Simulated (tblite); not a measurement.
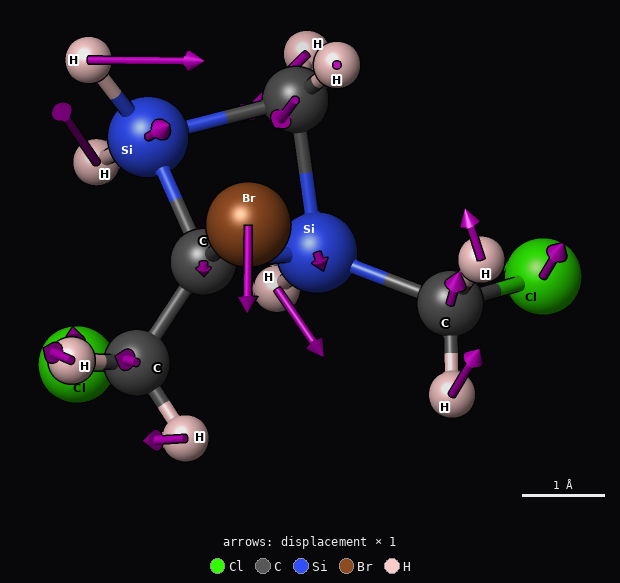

A relaxation of C4H9BrCl2Si2. The starting structure is drawn; purple arrows show the displacements, at their true length. The two geometries are superimposed by the best rigid fit.

The picture is a ball-and-stick view, seen at a tilt.

Theory: tblite, GFN2-xTB geometry optimisation, gas phase. 

Atoms of which element are displaced furthest, and by how much?

Answer. Hydrogen: up to 1.70 Å, against 1.12 Å for bromine.

What did the optimiser do to the structure, and how much energy did it gain?

Answer. An H atom moves most after the best rigid fit: 1.70 Å. Largest moves by element: H 1.70 Å, Br 1.12 Å, C 0.77 Å, Cl 0.71 Å, Si 0.58 Å. Near-neighbour distances that change, for instance: Cl–Si 3.054 → 3.263 Å, C–Si 1.820 → 1.906 Å, C–Si 1.861 → 1.945 Å, C–Si 1.887 → 1.944 Å. Bond angles that change, for instance: C–Si–H 108.1° → 121.4°, C–Si–H 108.4° → 118.4°, Si–C–Si 84.5° → 94.1°. Among other motions, torsion angles change about C–Si by about 50°, C–Si by about 45°, C–Si by about 45°. Over 119 geometry steps the energy falls by 87.6 kJ/mol.

Time and hardware: the GFN2-xTB geometry optimisation behind this (18 atoms in its input) needed 1.8 s on one thread of Arm Neoverse V1, with a peak memory of 0.18 GiB. The host was shared with other jobs.
